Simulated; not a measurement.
# Single-point calculation, with input and output: GeSi

GeSi (P6₃mc, 4 atoms in the cell), computed with DFT, PBEsol, plane waves, PAW, no spin polarisation.

The structure was built on a prototype by a generator. The geometry comes from this level: r2SCAN. It belongs to a series of runs on one base structure; here: drawn settings. Figures and captions count atoms from 1; the log counts them from 0 in places.

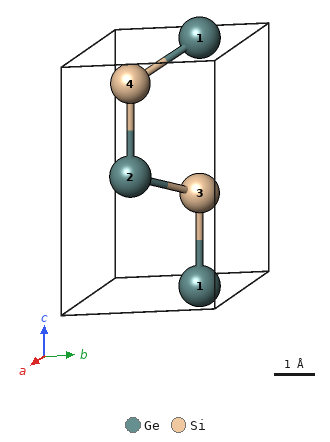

*The structure (ball-and-stick view of the cell of the calculation, seen slightly off an axis; atoms are numbered from 1 in the order of the input). An atom can appear more than once, as a periodic image.*

Near neighbours in the periodic cell (some may lie outside the picture): Ge has 4 Si at 2.40 to 2.41 Å; Si has 4 Ge at 2.40 to 2.41 Å.

## Input file
```yaml
crystal:
  lattice:
    - [3.9064373059, 0.0, 0.0]
    - [-1.953218653, 3.3830739452, 0.0]
    - [0.0, 0.0, 6.4478110316]
  atoms:
    - { symbol: Ge, position: [0.3333333333, 0.6666666667, 0.0003974037] }
    - { symbol: Ge, position: [0.6666666667, 0.3333333333, 0.5003974037] }
    - { symbol: Si, position: [0.3333333333, 0.6666666667, 0.3746025963] }
    - { symbol: Si, position: [0.6666666667, 0.3333333333, 0.8746025963] }
kpoints:
  mp_grid: { grid: [6, 6, 2] }
hamiltonian:
  xc: pbesol
scf:
  occupations: { method: fixed }
output:
  optics:
    e_range: [0.5, 15]
    de: 0.05
    sigma: 0.15
    scissors: 1.0
    scheme: gaussian
    bands: auto
```

Run as:
```bash
dft run input.yaml --threads 4 --pin off --max-ram 3686MiB --backend cpu --events-out ev --progress --plain --runs-dir out
```

## The program's output
```
Engine: dft, aarch64-unknown-linux-gnu
Pseudopotentials: kind: paw
Pseudopotential: Ge, paw, valence charge 14, recommended cutoff 420 eV (normal), Ge.paw
Pseudopotential: Si, paw, valence charge 4, recommended cutoff 420 eV (normal), Si.paw
Functional definition: PBEsol
  exchange = pbesol_x
  correlation = pbesol_c
Crystal: 4 atoms, lattice volume = 85.213 Å³
Basis set: ecut = 420 eV, 1689 PW (Γ)
Bands: 22, of which v1, the nominal top of the filled ones, is band 18 counted from 1 (17 counted from 0)
Symmetry: 12 space group operations
Space group: P63mc (ITA 186), of the structure as read, at distance tolerance 4.4e-5 Å
k-points: 14 of 72
Non-local potential: Ge, projectors of the file, l = 0: 2, l = 1: 2, l = 2: 3, l = 3: 1
Non-local potential: Si, projectors of the file, l = 0: 2, l = 1: 2, l = 2: 2
PAW form: soft (Blöchl's): semilocal exchange-correlation on the pseudo side does not see the compensation charge
PAW frozen core: Ge, regenerated for the run's functional, and the local potential with it (the file was generated under x = pbe(κ = 0.804, μ = 0.2195149727645171), c = pbe(β = 0.06672455060314922))
PAW frozen core: Si, regenerated for the run's functional, and the local potential with it (the file was generated under x = pbe(κ = 0.804, μ = 0.2195149727645171), c = pbe(β = 0.06672455060314922))
PAW one-centre angular grid: Ge, 590 points (default); XC on 64 Gauss nodes
PAW one-centre angular grid: Si, 110 points (default); XC on 64 Gauss nodes
Initial density: superposition of atomic densities (neutral atoms: chi_scale 0, normalization atom), corrected by the library's trained network
Initial wavefunctions: pseudopotential atomic-orbital guess
Functional: x = pbesol(κ = 0.804, μ = 0.12345679012345678), c = pbesol(β = 0.046)
SCF iter   1: F=—  HF=-9749.860407 eV  |F-HF|=—  |Δ(HF+E_count)|=         —  Δρ=2.65e-3  dr2=6.80e-3  ethr=1.77e-3  ⟨swp⟩=4.1  Hψ=1260  notcnv=0  defer=27
preconditioner: auto → Resta (q_TF=auto, 2.363 Å⁻¹)  ε∞=5.0  [insulator: Δε(μ)=0.335 eV  Ē_g=8.057 eV  n_scr=22 (ndim 8)  ℏωp=16.1 eV  f_vac=0.013  ε∞_Penn≈5.0]
SCF iter   2: F=—  HF=-9749.857728 eV  |F-HF|=—  |Δ(HF+E_count)|=   2.68e-3  Δρ=1.60e-3  dr2=2.46e-3  ethr=1.89e-5  ⟨swp⟩=2.4  Hψ=483  notcnv=0  defer=27
SCF iter   3: F=—  HF=-9749.857407 eV  |F-HF|=—  |Δ(HF+E_count)|=   3.21e-4  Δρ=6.03e-4  dr2=1.32e-4  ethr=6.82e-6  ⟨swp⟩=2.0  Hψ=589  notcnv=0  defer=27
SCF iter   4: F=—  HF=-9749.857250 eV  |F-HF|=—  |Δ(HF+E_count)|=   1.57e-4  Δρ=1.91e-4  dr2=3.15e-5  ethr=3.65e-7  ⟨swp⟩=2.1  Hψ=490  notcnv=0  defer=27
SCF iter   5: F=—  HF=-9749.857254 eV  |F-HF|=—  |Δ(HF+E_count)|=   4.74e-6  Δρ=4.86e-5  dr2=2.90e-6  ethr=8.76e-8  ⟨swp⟩=3.0  Hψ=577  notcnv=0
SCF iter   6: F=—  HF=-9749.857263 eV  |F-HF|=—  |Δ(HF+E_count)|=   8.34e-6  Δρ=1.23e-5  dr2=1.30e-7  ethr=8.05e-9  ⟨swp⟩=3.0  Hψ=560  notcnv=0
SCF iter   7: F=—  HF=-9749.857263 eV  |F-HF|=—  |Δ(HF+E_count)|=   1.98e-7  Δρ=6.39e-6  dr2=1.71e-8  ethr=3.62e-10  ⟨swp⟩=2.0  Hψ=417  notcnv=0
SCF iter   8: F=—  HF=-9749.857263 eV  |F-HF|=—  |Δ(HF+E_count)|=  3.86e-10  Δρ=4.49e-7  dr2=1.83e-10  ethr=4.74e-11  ⟨swp⟩=2.0  Hψ=548  notcnv=0
SCF iter   9: F=—  HF=-9749.857263 eV  |F-HF|=—  |Δ(HF+E_count)|=  1.15e-10  Δρ=3.85e-7  dr2=4.92e-11  ethr=1.00e-12  ⟨swp⟩=2.0  Hψ=545  notcnv=0
SCF iter  10: F=-9749.857263 eV  HF=-9749.857263 eV  |F-HF|=1.82e-12  |Δ(HF+E_count)|=  4.00e-11  Δρ=7.82e-8  dr2=2.20e-12  ethr=1.00e-12  ⟨swp⟩=2.6  Hψ=1152  notcnv=0
SCF 1 converged in 10 iterations: F = -9749.857263 eV  dr2 = 2.20e-12
  greatest PAW one-centre occupation: 0.998 electrons in one spin orbital (limit 2), on the Ge atom at site 1 (counted from 0), in its partial waves of l = 2
```

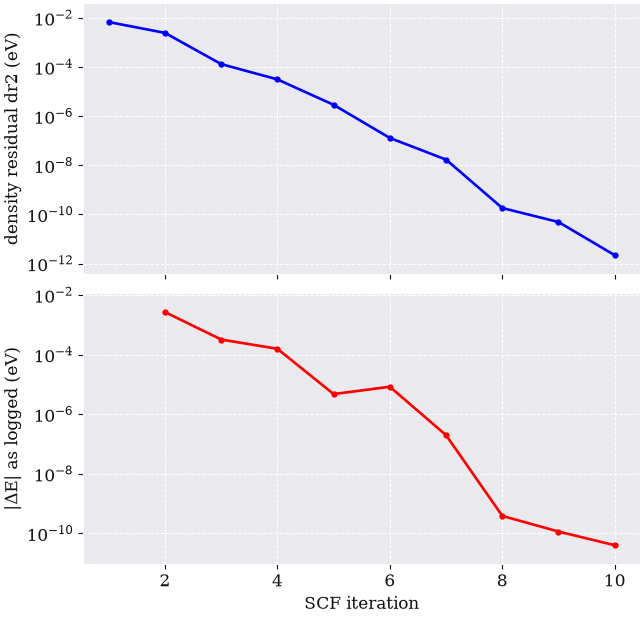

*Convergence of the self-consistent field: density residual dr2 and size of the energy change against the SCF iteration.*

The residual falls at every step.

```
NSCF: frozen V_eff on 14 k-points
Optics k sum: 0 of 14 k-points
Optics k sum: 1 of 14 k-points
Optics k sum: 2 of 14 k-points
Optics k sum: 3 of 14 k-points
Optics k sum: 4 of 14 k-points
Optics k sum: 5 of 14 k-points
Optics k sum: 6 of 14 k-points
Optics k sum: 7 of 14 k-points
Optics k sum: 8 of 14 k-points
Optics k sum: 9 of 14 k-points
Optics k sum: 10 of 14 k-points
Optics k sum: 11 of 14 k-points
Optics k sum: 12 of 14 k-points
Optics k sum: 13 of 14 k-points
Optics k sum: 14 of 14 k-points
Optics k sum: 0 of 14 k-points
Optics k sum: 1 of 14 k-points
Optics k sum: 2 of 14 k-points
Optics k sum: 3 of 14 k-points
Optics k sum: 4 of 14 k-points
Optics k sum: 5 of 14 k-points
Optics k sum: 6 of 14 k-points
Optics k sum: 7 of 14 k-points
Optics k sum: 8 of 14 k-points
Optics k sum: 9 of 14 k-points
Optics k sum: 10 of 14 k-points
Optics k sum: 11 of 14 k-points
Optics k sum: 12 of 14 k-points
Optics k sum: 13 of 14 k-points
Optics k sum: 14 of 14 k-points
output.optics: what the bands over the 81 summed would add to eps1, eps2 and the energy-loss function is held between a lower and an upper bound (6 Lanczos steps). eps1, eps2 and their loss function (loss_summed_bands) are given on every row as the summed bands alone make them. Along an axis, on a row where the two bounds hold the loss function to about 1 % of the greater of itself and 0.5 % of |1/eps|, its cell (loss_completed) is given, with the completed eps1 and eps2 that it is formed of (a cell that is left empty reads nan in the table and null in the record). The two bounds hold it so along every axis on all 291 rows up to 15.000 eV. The run works to bound the rows up to 31.739 eV and no higher ones: a peak of the loss function over that energy may be left empty with no warning. To have the run work for it, set output.optics.bands.spectra_wanted_up_to to a higher energy. perfect_screening_sum, loss_f_sum_n_eff and, beside carriers, perfect_screening_limit are those of loss_summed_bands: over the bounded function the two sums would run over rows that are not all bounded, and lack what the bands left out lay past the top of the energy grid. Bounded is said of the bands left out alone, which are those that the basis at basis.ecutwfc holds: it says nothing of that cutoff, of the k-point mesh, of what the sum inside its cells errs by (eps2_relative_error), of the factors of all_electron_strengths, nor of how far the SCF is converged. The bands left out are taken at the k-points, and what their mean over the points' cells stands off that by is in neither bound: the run's estimate of it, which the test of a row counts in, is 0.01 % of |eps| at the most among the values given; where the mean stood off by over 0.5 % the points' spread read 0.1 to 3 times that
SCF converged after 10 iterations
Free energy (F): -9749.857263 eV
Harris-Foulkes:  -9749.857263 eV  (|F-HF|=1.82e-12)
Internal energy: -9749.857263 eV  (E = F + TS)
E sigma→0 (E₀):  -9749.857263 eV
Fermi energy:    7.605648 eV
--- Per-component energies (eV) ---
  E_band       = -306.613594
  E_kinetic    = 303.629191
  E_local      = -5306.754469  (includes V_loc(G=0)·N_el)
  E_nonlocal   = 893.278863
  E_hartree    = 2330.077484
  E_xc         = -259.276611
  E_vxc        = -223.156490  (∫ρ·V_xc dr)
  E_paw        = -4957.159172  (= ΣΔE_a)
  E_vpaw       = -633.766212  (= ΣTr[D̂ρ^β])
  E_aug_tail   = 0.000655  (compensation charges beyond the density's cutoff)
  E_ewald      = -2755.552197
  E_core_change = 1.898994  (= ΣΔE_core)
  E_smearing   = -0.000000  (= −TS)
  E_closure    = -0.000000  (closes the sum)
  Σ components = -9749.857263   (vs F -9749.857263, Δ=0.00e0)
--- Band table (eV; the first three rows and the last of 14) ---
  k-point 0: bands = ["-16.9605", "-16.9604", "-16.9539", "-16.9539", "-16.9508", "-16.9508", "-16.9296", "-16.9296", "-16.9261", "-16.9261", "-5.0418", "-2.8850", "0.1216", "6.0232", "6.0232", "7.2957", "7.6056", "7.6056", "7.9857", "9.0592", "9.6327", "9.6327"]
  k-point 1: bands = ["-16.9604", "-16.9604", "-16.9524", "-16.9524", "-16.9524", "-16.9524", "-16.9277", "-16.9277", "-16.9277", "-16.9277", "-4.2806", "-4.2806", "3.0420", "3.0420", "6.6387", "6.6387", "6.6387", "6.6387", "8.7843", "8.7843", "10.6778", "10.6778"]
  k-point 2: bands = ["-16.9603", "-16.9591", "-16.9545", "-16.9528", "-16.9506", "-16.9492", "-16.9300", "-16.9288", "-16.9268", "-16.9252", "-4.7311", "-2.5733", "0.2243", "4.0519", "5.3602", "5.4636", "6.7618", "7.0817", "8.7505", "9.7678", "10.4081", "10.5688"]
  k-point 13: bands = ["-16.9588", "-16.9588", "-16.9494", "-16.9494", "-16.9491", "-16.9491", "-16.9270", "-16.9270", "-16.9267", "-16.9267", "-1.8418", "-1.8418", "-0.1616", "-0.1616", "3.0825", "3.0825", "5.5105", "5.5105", "8.9400", "8.9400", "11.3194", "11.3194"]
```

## File optics_head.txt
```
# E[eV]	eps2_xx	eps2_yy	eps2_zz	eps2_xy	eps2_xz	eps2_yz	eps1_xx	eps1_yy	eps1_zz	eps1_xy	eps1_xz	eps1_yz	loss_summed_bands_xx	loss_summed_bands_yy	loss_summed_bands_zz	eps1_completed_xx	eps1_completed_yy	eps1_completed_zz	eps2_completed_xx	eps2_completed_yy	eps2_completed_zz	loss_completed_xx	loss_co
# format = dft-optics/6
# eps_inf(xx yy zz) = 11.931948 11.931948 12.664121
# eps_inf_bands = all
# eps_inf_summed_bands(xx yy zz) = 11.905441 11.905441 12.637643
# eps_inf_completed(xx yy zz) = 11.931948 11.931948 12.664121
# k_sum = mesh_cells
# eps2_relative_error = 0.0030
# eps_inf_relative_error = 0.0037
# f_sum_n_eff(xx yy zz) = 18.397296 18.397296 18.399424 of n_electrons = 36.000000
# f_sum_n_eff_momentum_only(xx yy zz) = 17.246784 17.246784 17.261721
# loss_f_sum_n_eff(xx yy zz) = 21.832251 21.832251 21.946995
# perfect_screening_sum(xx yy zz) = 0.916005 0.916005 0.920871
# perfect_screening_sum_on_rows(xx yy zz) = 0.916005 0.916005 0.920871
# the maxima of the summed bands' own loss function (the loss_summed_bands columns) are measured between the rows too: peak_sampling_summed_bands says what part of their heights the rows count for, and missed_extrema_summed_bands lists those of which they count for under four fifths, the half width
# peak_sampling_summed_bands_xx(least_part_sampled least_sampled_at_ev n_extrema n_missed) = 9.998612e-1 7.321119762857372 5 0
# peak_sampling_summed_bands_yy(least_part_sampled least_sampled_at_ev n_extrema n_missed) = 9.998612e-1 7.3211197628575135 5 0
# peak_sampling_summed_bands_zz(least_part_sampled least_sampled_at_ev n_extrema n_missed) = 9.975862e-1 7.528375373190752 6 0
# peak_sampling_completed and missed_extrema_completed say the same of the loss function that is bounded in the bands left out (the loss_completed columns), of its maxima between two points that are bounded alone
# peak_sampling_completed_xx(least_part_sampled least_sampled_at_ev n_extrema n_missed) = 9.998075e-1 7.324802418411353 5 0
# peak_sampling_completed_yy(least_part_sampled least_sampled_at_ev n_extrema n_missed) = 9.998075e-1 7.324802418411406 5 0
# peak_sampling_completed_zz(least_part_sampled least_sampled_at_ev n_extrema n_missed) = 9.975122e-1 7.528054642227114 6 0
# n_bands = 81
# n_bands_set_by = photon_energy
# the loss_summed_bands columns' heights are not shown to be converged in n_bands (drawn for output.optics.bands)
# valid_up_to_ev = 39.263358
# least_direct_gap_ev = 3.800343e-1 at k(fractional) = 0.000000 0.000000 0.000000, k_point = 0, channel = 0, bands = 17 18 (counted from 0)
# evaluated_top_ev = 66.750000
# all_electron_strengths = true
# band_completion = completed
# the eps1, eps2 and loss_summed_bands columns, and eps_inf_summed_bands or eps1_interband_at_0, are the summed bands' own on every row. eps_inf is eps_inf_completed where that is given along all three axes. loss_summed_bands is the loss function of that eps1 and eps2 (beside carriers the total's).
# response = whole
# tolerance = 0.01
# method = lanczos_chains
# lanczos_steps = 6
# chains_run = together
# ended_by = wanted_rows_settled
# boundable_up_to_ev = 39.263358
# wanted_up_to_ev = 31.739336
# the run works to bound the rows up to wanted_up_to_ev and no higher ones, so that a peak of the completed columns over that energy may read nan with no warning: a higher spectra_wanted_up_to under output.optics.bands (a deck at auto types it in the place of auto) has the run work for it too
# change_inside_cells = 0.0001 (estimated)
# the bands left out are taken at the k-points, and what their mean over the points' cells stands off that by is in neither bound: this much, as a part of |eps| at the most among the values given, which the test of a row counts in (under method = linear_solves it holds an estimate of how far a sum a
# bound_at_0(xx yy zz) = bounded bounded bounded
# rows_by_bound_xx(bounded bounds_too_wide limited_by_band_error limited_by_mesh_spread above_boundable_range not_finite) = 291 0 0 0 0 0
# rows_by_bound_yy(bounded bounds_too_wide limited_by_band_error limited_by_mesh_spread above_boundable_range not_finite) = 291 0 0 0 0 0
# rows_by_bound_zz(bounded bounds_too_wide limited_by_band_error limited_by_mesh_spread above_boundable_range not_finite) = 291 0 0 0 0 0
# bounded_ranges_ev_xx = 0.500000-15.000000
# bounded_ranges_ev_yy = 0.500000-15.000000
# bounded_ranges_ev_zz = 0.500000-15.000000
```

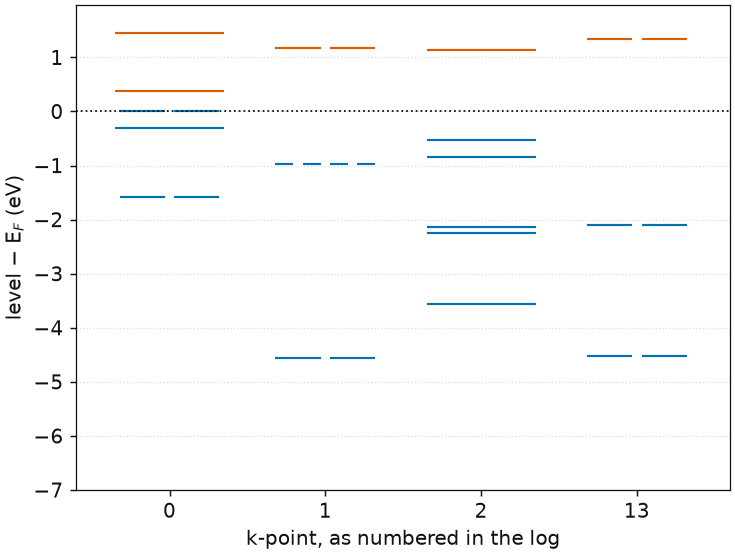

*Kohn–Sham levels near the Fermi level (dotted) at the few k-points that the log prints; levels within 0.02 eV of each other stand side by side.*

Among these points the highest filled and lowest empty levels are 0.38 eV apart; the gap on the full mesh, 0.35 eV, has an edge at a point that isn't printed.

## Key numbers

```json
{"quantity": "outcome", "value": "converged"}
{"quantity": "space group (tolerance 0.01 Å)", "value": "P6₃mc (186)"}
{"quantity": "electrons treated", "value": "36"}
{"quantity": "free energy", "value": "−9749.8573 eV"}
{"quantity": "Fermi energy", "value": "7.606 eV"}
{"quantity": "gap on the k-point mesh", "value": "0.35 eV"}
{"quantity": "hardware", "value": "4 threads of Arm Neoverse N1, 24 GiB of memory available, shared host"}
{"quantity": "wall time", "value": "55 s (CPU time 3.5 min)"}
{"quantity": "peak memory", "value": "0.79 GiB"}
```

Settings chosen away from the usual ones: drawn settings.
